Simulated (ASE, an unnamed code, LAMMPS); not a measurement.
**Localised basis functions on twisted graphene bilayer, 17.90° (124 atoms)**

Aim: test how closely localised support functions follow the reference on twisted graphene bilayer, 17.90° (124 atoms), and at what cost.

Method: Kohn-Sham DFT, PBE+D3(BJ), PAW (set soft_2), plane waves, in the unnamed code.

### Step 1. Set-up

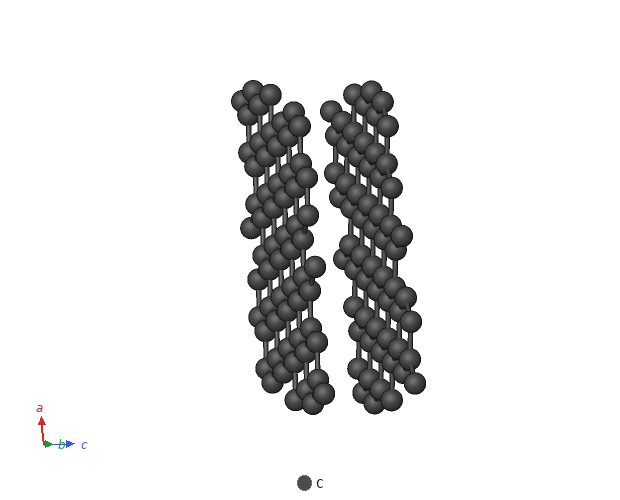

The cell as given, from the side, with the c axis across the page (carbon dark grey).

The cell holds 124 atoms: 124 C. Cell: a = 13.697 Å, b = 13.697 Å, c = 15.530 Å, α = 90.0°, β = 90.0°, γ = 120.0°. It derives from C (graphene). Graphene (a = 2.46 Å) under graphene (a = 2.46 Å), bilayer, commensurate cell of 31 unit cells a layer, twist 17.90 deg; facing planes 3.53 Å apart as built; 12 Å of vacuum; minimised with a classical potential. Regions: layer 1, 62 atoms (62 C); layer 2, 62 atoms (62 C). Vacuum lies along c.

What the set-up can't give: One k-point is far too coarse for the carbon or group-IV sheet, and it can put spurious forces of up to about 1 eV/Å on the sheet's atoms. Beside vacuum, support functions can miss their usual error bounds without a warning. Only the Γ point is sampled, in a cell whose shortest periodic width is 12 Å.

### Step 2. Making the structure

A minimisation with a classical potential prepares the built cell.

This step: classical potential: AIREBO (Stuart, Tutein and Harrison, J. Chem. Phys. 112, 6472 (2000)) (LAMMPS stable Jul 2025 - Update 4).

The input, in.lammps:

```
units metal
atom_style atomic
boundary p p p
atom_modify map array
read_data structure.data
pair_style airebo 3.0 1 1
pair_coeff * * CH.airebo C
thermo_style custom step temp pe press lx ly lz fmax
thermo 200
min_style cg
minimize 0 1e-4 3000 30000
write_data relaxed.data nocoeff
```

On the command line:

```console
$ lmp -in in.lammps -log log.lammps -screen none -nocite
```

Numbers of over 12 decimals in the logs are rounded to 6 here.

Output:

```text
LAMMPS (22 Jul 2025 - Update 4)
  124 atoms
   Step          Temp          PotEng         Press            Lx             Ly             Lz            Fmax     
         0   0             -921.35318     -58628.636      13.6967        11.86169       15.53          0.018051116  
        51   0             -921.42275     -57940.233      13.6967        11.86169       15.53          1.2178559e-05
Minimization stats:
  Stopping criterion = force tolerance
  Energy initial, next-to-last, final = 
     -921.353181034617  -921.422750127728  -921.422750127863
  Force two-norm initial, final = 0.17326506 8.7655428e-05
  Force max component initial, final = 0.018051116 1.2178559e-05
  Iterations, force evaluations = 51 101
```

### Step 3. Plane-wave single point

The first run fixes the reference, at a cutoff of 420 eV.

The input, input.yaml:

```yaml
crystal:
  lattice:
    - [13.6967, 0.0, 0.0]
    - [-6.84835, 11.86169, 0.0]
    - [0.0, 0.0, 15.53]
  atoms:
    - { symbol: C, position: [0.07527, 0.11828, 0.39049] }
    - { symbol: C, position: [0.11828, 0.04301, 0.39049] }
    - { symbol: C, position: [0.10753, 0.31183, 0.39057] }
    - { symbol: C, position: [0.15054, 0.23656, 0.39055] }
    - { symbol: C, position: [0.13978, 0.50538, 0.39054] }
    - { symbol: C, position: [0.18279, 0.43011, 0.39054] }
    - { symbol: C, position: [0.17205, 0.69893, 0.39052] }
    - { symbol: C, position: [0.21506, 0.62366, 0.39049] }
    - { symbol: C, position: [0.2043, 0.89247, 0.39057] }
    - { symbol: C, position: [0.24732, 0.81721, 0.39054] }
    - { symbol: C, position: [0.23656, 0.08602, 0.39055] }
    - { symbol: C, position: [0.27957, 0.01075, 0.39055] }
    - { symbol: C, position: [0.26882, 0.27957, 0.39055] }
    - { symbol: C, position: [0.31183, 0.2043, 0.39057] }
    - { symbol: C, position: [0.30107, 0.47312, 0.39052] }
    - { symbol: C, position: [0.34408, 0.39785, 0.39059] }
    - { symbol: C, position: [0.33333, 0.66667, 0.39045] }
    - { symbol: C, position: [0.37634, 0.5914, 0.39049] }
    - { symbol: C, position: [0.3656, 0.86022, 0.39054] }
    - { symbol: C, position: [0.4086, 0.78494, 0.39049] }
    - { symbol: C, position: [0.39785, 0.05376, 0.39059] }
    - { symbol: C, position: [0.44086, 0.97849, 0.39056] }
    - { symbol: C, position: [0.43011, 0.24732, 0.39054] }
    - { symbol: C, position: [0.47312, 0.17205, 0.39052] }
    - { symbol: C, position: [0.46237, 0.44086, 0.39056] }
    - { symbol: C, position: [0.50538, 0.3656, 0.39054] }
    - { symbol: C, position: [0.49462, 0.6344, 0.39054] }
    - { symbol: C, position: [0.53763, 0.55914, 0.39056] }
    - { symbol: C, position: [0.52688, 0.82795, 0.39052] }
    - { symbol: C, position: [0.56989, 0.75268, 0.39054] }
    - { symbol: C, position: [0.55914, 0.02151, 0.39056] }
    - { symbol: C, position: [0.60215, 0.94624, 0.39059] }
    [... 86 atom lines left out ...]
    - { symbol: C, position: [0.10753, 0.7957, 0.60943] }
    - { symbol: C, position: [0.15054, 0.91398, 0.60945] }
    - { symbol: C, position: [0.94624, 0.60215, 0.60941] }
    - { symbol: C, position: [0.98925, 0.72043, 0.60945] }
    - { symbol: C, position: [0.91398, 0.76344, 0.60945] }
    - { symbol: C, position: [0.95699, 0.88172, 0.60951] }
kpoints:
  mp_grid: { grid: [1, 1, 1] }
hamiltonian:
  xc: pbe
  dispersion: d3bj
scf:
  occupations: { method: gaussian, width: 0.05 }
output:
  forces: true
  populations: intrinsic
  dos:
    method: { smearing: { sigma: 0.1 } }
    de: 0.1
    projected:
      site_lists:
        C: [C]
        layer_1: [0, 1, 2, 3, 4, 5, 6, 7, 8, 9, 10, 11, 12, 13, 14, 15, 16, 17, 18, 19, 20, 21, 22, 23, 24, 25, 26, 27, 28, 29, 30, 31, 32, 33, 34, 35, 36, 37, 38, 39, 40, 41, 42, 43, 44, 45, 46, 47, 48, 49, 50, 51, 52, 53, 54, 55, 56, 57, 58, 59, 60, 61]
        layer_2: [62, 63, 64, 65, 66, 67, 68, 69, 70, 71, 72, 73, 74, 75, 76, 77, 78, 79, 80, 81, 82, 83, 84, 85, 86, 87, 88, 89, 90, 91, 92, 93, 94, 95, 96, 97, 98, 99, 100, 101, 102, 103, 104, 105, 106, 107, 108, 109, 110, 111, 112, 113, 114, 115, 116, 117, 118, 119, 120, 121, 122, 123]
  eigenvalues: true
  write_density: true
  write_potential: true
  volumetric_format: npy
```

On the command line:

```console
$ dft run input.yaml --threads 8 --pin off --max-ram 15872MiB --backend cpu --events-out ev --progress --plain --runs-dir out
```

Output:

```text
Warning: the atoms were moved onto the symmetric positions of the space group found under crystal.symmetry.tolerance 1.0e-5 (fractional; no operation is sought that the atoms, as they stand in a round, miss by more than twice it, and no atom is moved by as much as it), and the run uses the moved positions. [...]
Engine: dft, aarch64-unknown-linux-gnu
Pseudopotentials: kind: paw
Pseudopotential: C, paw, valence charge 4, recommended cutoff 420 eV (normal), C.paw
Functional definition: PBE
  parameter kappa = 0.804
  parameter beta = 0.066725
  exchange = pbe_x(kappa = kappa, mu = beta*pi^2/3)
  correlation = pbe_c(beta = beta)
Crystal: 124 atoms, lattice volume = 2523.097 Å³
Basis set: ecut = 420 eV, 49335 PW (Γ), exchange–correlation on 192×192×216 points (8 copies of the dense FFT grid, shifted against one another)
Bands: 372, of which v1, the nominal top of the filled ones, is band 248 counted from 1 (247 counted from 0)
Symmetry: 12 space group operations
Space group: P622 (ITA 177), of the structure as read, at distance tolerance 1.4e-4 Å
k-points: 1
Non-local potential: C, projectors of the file, l = 0: 2, l = 1: 2, l = 2: 1
PAW form: soft (Blöchl's): semilocal exchange-correlation on the pseudo side does not see the compensation charge
PAW one-centre angular grid: C, 110 points (default); XC on 64 Gauss nodes
Initial density: superposition of atomic densities (neutral atoms: chi_scale 0, normalization atom), corrected by the library's trained network
Initial wavefunctions: pseudopotential atomic-orbital guess
Functional: x = pbe(κ = 0.804, μ = 0.219515), c = pbe(β = 0.066725)
SCF iter   1: F=—  HF=-31132.452226 eV  |F-HF|=—  |Δ(HF+E_count)|=         —  Δρ=2.31e-3  dr2=1.58e-1  ethr=1.77e-3  ⟨swp⟩=13.0  Hψ=2740  notcnv=0  defer=64
preconditioner: auto → Resta (q_TF=auto, 2.080 Å⁻¹)  ε∞=2.2  [insulator: Δε(μ)=3.343 eV  Ē_g=14.875 eV  σ=0.050 eV  W_gap=1.00  n_scr=388 (ndim 8)  ℏωp=16.5 eV  f_vac=0.552  D(μ)=0.00/eV (n_scr^D=0)  ε∞_Penn≈2.2  vacuum switching on, ρ_ref=1.6e-2 e/Å³]
SCF iter   2: F=—  HF=-31132.455687 eV  |F-HF|=—  |Δ(HF+E_count)|=   3.46e-3  Δρ=1.20e-3  dr2=3.70e-2  ethr=3.19e-5  ⟨swp⟩=3.0  Hψ=735  notcnv=0  defer=76
SCF iter   3: F=—  HF=-31132.457007 eV  |F-HF|=—  |Δ(HF+E_count)|=   1.32e-3  Δρ=2.18e-4  dr2=1.47e-3  ethr=7.46e-6  ⟨swp⟩=2.0  Hψ=508  notcnv=0  defer=76
SCF iter   4: F=—  HF=-31132.457773 eV  |F-HF|=—  |Δ(HF+E_count)|=   7.66e-4  Δρ=8.46e-5  dr2=1.66e-4  ethr=2.97e-7  ⟨swp⟩=2.0  Hψ=440  notcnv=0  defer=76
SCF iter   5: F=—  HF=-31132.457941 eV  |F-HF|=—  |Δ(HF+E_count)|=   1.68e-4  Δρ=4.19e-5  dr2=1.43e-4  ethr=3.34e-8  ⟨swp⟩=2.0  Hψ=494  notcnv=0  defer=76
SCF iter   6: F=—  HF=-31132.457902 eV  |F-HF|=—  |Δ(HF+E_count)|=   3.97e-5  Δρ=8.66e-6  dr2=3.86e-6  ethr=2.87e-8  ⟨swp⟩=2.0  Hψ=420  notcnv=0  defer=76
SCF iter   7: F=—  HF=-31132.459427 eV  |F-HF|=—  |Δ(HF+E_count)|=   1.53e-3  Δρ=4.32e-6  dr2=1.94e-6  ethr=7.78e-10  ⟨swp⟩=3.0  Hψ=514  notcnv=0  defer=76
iter 8 met the thresholds in force, and the SCF goes on: an eigenvalue changes by 35.29 meV, over its tolerance of 10.00 meV (output.eigenvalues, Limitations)
SCF iter   8: F=-31132.459429 eV  HF=-31132.459427 eV  |F-HF|=2.11e-6  |Δ(HF+E_count)|=   6.52e-8  Δρ=2.10e-6  dr2=5.85e-8  ethr=2.02e-11  ⟨swp⟩=36.0  Hψ=4634  notcnv=0
SCF iter   9: F=-31132.459429 eV  HF=-31132.459429 eV  |F-HF|=3.78e-9  |Δ(HF+E_count)|=   2.13e-6  Δρ=3.07e-7  dr2=1.29e-9  ethr=1.18e-11  ⟨swp⟩=16.0  Hψ=2854  notcnv=0
SCF 1 converged in 9 iterations: F = -31132.459429 eV  dr2 = 1.29e-9
  greatest PAW one-centre occupation: 0.674 electrons in one spin orbital (limit 2), on the C atom at site 80 (counted from 0), in its partial waves of l = 0
WARN: The output density's exchange-correlation potential varies sharply where the density is thin. Do not read a vacuum level from v_tot or v_xc, or from such a field of the output density. On a cell that repeats whose density bears no net charge and no dipole along the vacuum's axis use v_es (v_loc + v_h of the components); [...]
SCF converged after 9 iterations
an eigenvalue changed by more than its tolerance at an iteration that met the thresholds in force, so the SCF went on 1 time: the last check found none over its tolerance
Free energy (F): -31132.459429 eV
Harris-Foulkes:  -31132.459429 eV  (|F-HF|=3.78e-9)
Internal energy: -31132.459429 eV  (E = F + TS)
E sigma→0 (E₀):  -31132.459429 eV
Fermi energy:    0.564245 eV
--- Per-component energies (eV) ---
  E_band       = -4236.999090
  E_kinetic    = 11291.773146
  E_local      = -150202.961412  (includes V_loc(G=0)·N_el)
  E_nonlocal   = 3390.734187
  E_hartree    = 69752.808382
  E_xc         = -5957.338658
  E_vxc        = -7375.881217  (∫ρ·V_xc dr)
  E_paw        = -12320.814556  (= ΣΔE_a)
  E_vpaw       = -846.277470  (= ΣTr[D̂ρ^β])
  E_aug_tail   = 0.000964  (compensation charges beyond the density's cutoff)
  E_ewald      = 52928.100567
  E_disp       = -14.762049  (pairwise vdW)
  E_smearing   = -0.000000  (= −TS)
  E_closure    = 0.000000  (closes the sum)
  Σ components = -31132.459429   (vs F -31132.459429, Δ=0.00e0)
--- Forces (eV/Å), atoms counted from 1 ---
  atom   1  C      0.00691881     0.00579749    -0.02374345
  atom   2  C      0.00848018    -0.00309312    -0.02374345
  atom   3  C      0.00131017     0.02100077    -0.01192991
  atom   4  C      0.01083683    -0.01752357    -0.01619272
  atom   5  C     -0.01591206     0.00693746    -0.01746064
  atom   6  C     -0.00198379    -0.01650431    -0.01502769
  atom   7  C      0.00346031    -0.00339265    -0.01512534
  atom   8  C     -0.00432168     0.01122618    -0.02513016
  atom   9  C      0.01753211    -0.01163503    -0.01192991
  atom  10  C     -0.01330125     0.00997017    -0.01502769
  atom  11  C     -0.00975744    -0.01814676    -0.01619272
  atom  12  C      0.00067142     0.00594170    -0.00859704
  atom  13  C     -0.00480995     0.00355231    -0.00859704
  atom  14  C      0.01884229     0.00936574    -0.01192991
[...]
atom 123  C      0.01083683     0.01752357     0.01619272
  atom 124  C      0.00691881    -0.00579749     0.02374345
  max |Σ_I F_I| component: 2.19e-16 eV/Å
--- Band table (eV) ---
  k-point 0: bands = ["-19.0112", "-18.8755", "-18.2466", "-18.2466", [... 356 levels ...], "8.8024", "8.8041", "8.8041", "8.8046", "8.8399", "8.8405", "8.8405", "8.9827", "8.9827", "8.9828", "8.9828", "9.0060"]
--- intrinsic populations: 124 sites ---
  site symbol       q [e]
     0      C      4.0001
     1      C      4.0001
     2      C      4.0004
[...]
123      C      4.0001
  spilling = 0.000000 (of n_electrons = 496.000000)
```

Run time: 23 s. Hardware: 8 threads of Arm Neoverse V2, shared host; peak memory 2.8 GiB.

The program notes that positions were snapped to a detected symmetry and the exchange-correlation potential is rough where the density is thin.

Numbers from this run:

| Quantity | Value |
| --- | --- |
| free energy | -31132.4594 eV |
| free energy per atom | -251.0682 eV/atom |
| SCF cycles | 9 |
| r.m.s. force component | 0.01267 eV/Å |
| longest force | 0.02786 eV/Å |
| Fermi energy | 0.5642 eV |
| potential in mid-vacuum, over the Fermi level | 4.323 eV |
| potential 4.5 Å over the upper face | 4.323 eV |
| potential 4.5 Å under the lower face | 4.323 eV |

Intrinsic-atomic-orbital charges by element:

```
element  coordination  atoms  mean charge (e)  spread    least    most
      C           all    124                0  5.0e-4  -9.0e-4  0.0011
```

By region:

```
 region  atoms  mean length of the force (eV/Å)  net charge (e)
layer 1     62                            0.021               0
layer 2     62                            0.021               0
```

States in the cell by windows of 1 eV, zero at the Fermi level; the larger projections on atomic orbitals stand beside the total:

```
from (eV)  to (eV)  total   C p  layer 1  layer 2   C s
      -18      -17   23.9   8.5     11.7     11.7  14.9
      -17      -16   24.1   9.6     11.9     11.9  14.1
      -16      -15    0.0   0.0      0.0      0.0   0.0
      -15      -14   48.0  22.1     23.7     23.7  25.4
      -14      -13    0.0   0.0      0.0      0.0   0.0
      -13      -12   24.0  16.8     11.8     11.8   6.9
      -12      -11   23.9  14.9     11.9     11.9   8.8
      -11      -10   21.3  15.3     10.5     10.5   5.8
      -10       -9   26.9  24.1     13.3     13.3   2.4
       -9       -8   25.2  19.6     12.5     12.5   5.5
       -8       -7   28.9  27.8     14.2     14.2   0.6
       -7       -6   69.7  67.1     34.6     34.6   2.1
       -6       -5   36.1  33.0     18.0     18.0   2.9
       -5       -4   48.0  47.7     23.9     23.9   0.1
       -4       -3   13.7  13.6      6.8      6.8   0.0
       -3       -2   30.4  30.3     15.1     15.1   0.0
       -2       -1   24.0  23.9     12.0     12.0   0.0
       -1        1    0.0   0.0      0.0      0.0   0.0
        1        2   24.3  23.5     11.8     11.8   0.0
        2        3   23.7  23.1     11.5     11.5   0.0
        3        4    2.9   0.0      0.0      0.0   0.0
        4        5   40.3  23.3     11.7     11.7   0.0
```

Between -20 and -18 eV lie 28 more states.

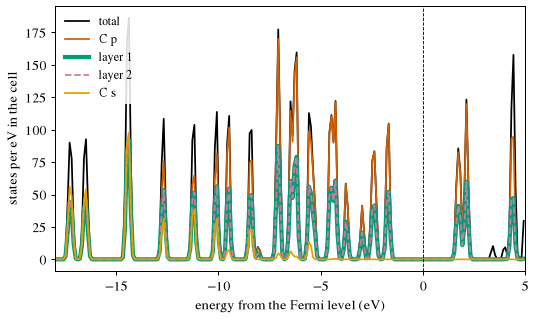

Total and projected density of states, with the broadening of the input.

The levels nearest the highest filled one (over half full), pooled over k-points and spins:

```csv
level less the highest filled one (eV),occupation
-0.0352,2
-0.0194,2
-0.0194,2
-0.0053,2
-0.0053,2
0,2
3.34,0
3.34,0
3.34,0
3.34,0
3.34,0
3.34,0
```

Planar average of the electrostatic potential energy along the normal, with the Fermi level as zero, after a running mean with a triangular window 4 Å wide at its base:

| height (Å) | potential energy (eV) |
| --- | --- |
| 0.0 | 4.32 |
| 0.6 | 4.32 |
| 1.3 | 4.32 |
| 1.9 | 4.32 |
| 2.4 | 4.31 |
| 3.0 | 4.26 |
| 3.7 | 3.58 |
| 4.3 | 1.10 |
| 4.9 | -2.70 |
| 5.6 | -7.31 |
| 6.2 | -8.57 |
| 6.8 | -6.14 |
| 7.3 | -3.43 |
| 8.1 | -3.06 |
| 8.6 | -5.34 |
| 9.2 | -8.21 |
| 9.8 | -7.98 |
| 10.5 | -3.68 |
| 11.1 | 0.20 |
| 11.6 | 3.17 |
| 12.4 | 4.22 |
| 12.9 | 4.31 |
| 13.5 | 4.32 |
| 14.1 | 4.32 |
| 14.8 | 4.32 |
| 15.4 | 4.32 |

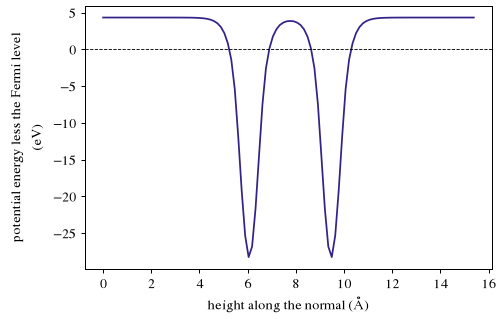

Planar average of the electrostatic potential energy; the dashed line is the Fermi level.

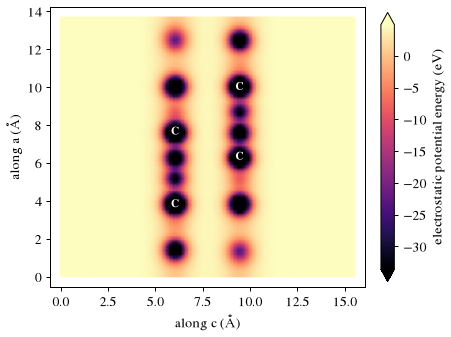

Electrostatic potential energy in the ca plane at fractional y = 0.011, with atoms of C within 0.2 Å of it. With pseudopotentials it is smooth inside the atoms' cores, unlike the true potential.

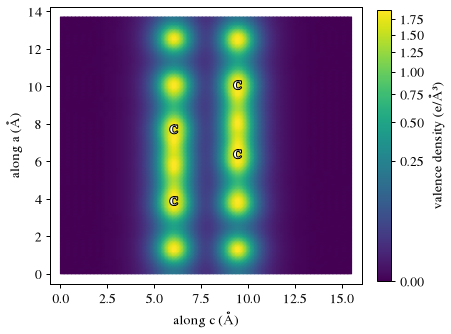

Valence density in the ca plane at fractional y = 0.011, with atoms of C within 0.2 Å of it. It is the smooth field of the valence electrons, not physical close to the nuclei. The colour scale is stretched toward low values.

Intrinsic-atomic-orbital charges run from -0.00 to +0.00 e. The potential stands 4.32 eV above the Fermi level over the upper face and 4.32 eV under the lower one, a reading of the work function, with no dipole correction. The Fermi level falls in a spacing of 3.3 eV between levels, so it is uncertain by that much.

### Step 4. Local order

These statistics describe the geometry on which the runs were made.

Normalised to the volume that the atoms fill. Pair distribution function in bins of 0.2 Å:

| r (Å) | total |
| --- | --- |
| 1.40 | 4.16 |
| 1.60 | 0.00 |
| 1.80 | 0.00 |
| 2.00 | 0.00 |
| 2.20 | 0.00 |
| 2.40 | 2.76 |
| 2.60 | 0.00 |
| 2.80 | 1.06 |
| 3.00 | 0.00 |
| 3.20 | 0.00 |
| 3.40 | 0.19 |
| 3.60 | 0.38 |
| 3.80 | 1.51 |
| 4.00 | 0.36 |
| 4.20 | 1.22 |
| 4.40 | 0.38 |
| 4.60 | 0.26 |
| 4.80 | 0.27 |
| 5.00 | 0.97 |
| 5.20 | 0.93 |
| 5.40 | 0.23 |
| 5.60 | 0.48 |
| 5.80 | 0.24 |
| 6.00 | 0.22 |
| 6.20 | 0.66 |
| 6.40 | 0.25 |
| 6.60 | 0.97 |
| 6.80 | 0.21 |

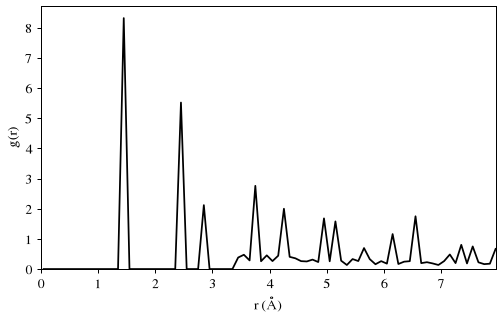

Pair distribution functions.

Bonds by pair of elements; cutoffs follow the first minimum of g(r), held within bounds set by covalent radii, and pairs that aren't listed don't count as bonded:

```
pair A-B  cutoff (Å)  bonds  mean length (Å)  spread (Å)  shortest (Å)  B about A  A about B
     C-C        1.82    186             1.42           0          1.42          3          3
```

How many atoms have how many bonded neighbours:

```
element  mean    3
      C     3  124
```

Bond angles, per cent of each kind in bins of 5°:

```
angle (°)  C-C-C
  115–120   60.2
  120–125   39.8
```

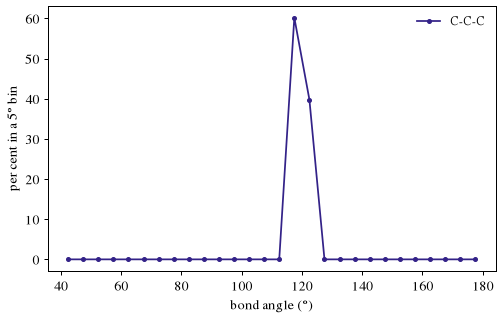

Distributions of the most common bond angles.

Bond angles (no mean is given where the spread exceeds 20°):

```
angle  count  mean (°)  spread (°)
C-C-C    372       120           0
```

Counting bonds as in the table, all C atoms have 3 bonded neighbours.

[end of part 1 of 2]

[Logs are printed without paths, hosts, clocks, repeated set-up lines and the standing remarks that a program may print on its own settings, such as how far it seeks lower states.]

[Hosts, paths, dates, database ids (printed as entryN), source tags and the programs' standing remarks are cut or masked in the printed files.]
